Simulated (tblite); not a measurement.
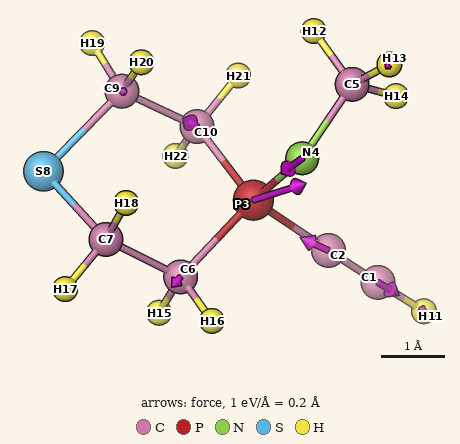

Starting geometry of C₇H₁₂NPS with the computed forces as purple arrows. The picture is a ball-and-stick view, seen from a free direction.

These are results of GFN2-xTB geometry optimisation, gas phase (tblite 0.8.0), not measurements. 

Is this structure relaxed? If not, where do the atoms go?

Answer. It isn't relaxed: the largest force vector, on P3, is 6.20 eV/Å. The final displacements have little in common with the starting forces (cosine between the two patterns 0.13). Over 95 geometry steps the energy falls by 16.9 kcal/mol. H14 moves most after the best rigid fit: 0.58 Å. By element the largest moves are H 0.58 Å, C 0.26 Å, N 0.17 Å, P 0.10 Å, S 0.07 Å. Among the contacts that change: P3–N4 1.697 → 1.557 Å, P3–C10 1.765 → 1.862 Å, P3–C6 1.772 → 1.823 Å, C2–P3 1.811 → 1.785 Å. Among the angles between lasting bonds that change: P3–N4–C5 113.5° → 127.7°, C1–C2–P3 179.1° → 167.9°, C2–P3–N4 110.2° → 119.9°.

Cost: the GFN2-xTB geometry optimisation behind this (22 atoms in its input) took 0.95 s of wall time on one thread of Arm Neoverse V1, with a peak memory of 0.18 GiB. The host was shared with other jobs.
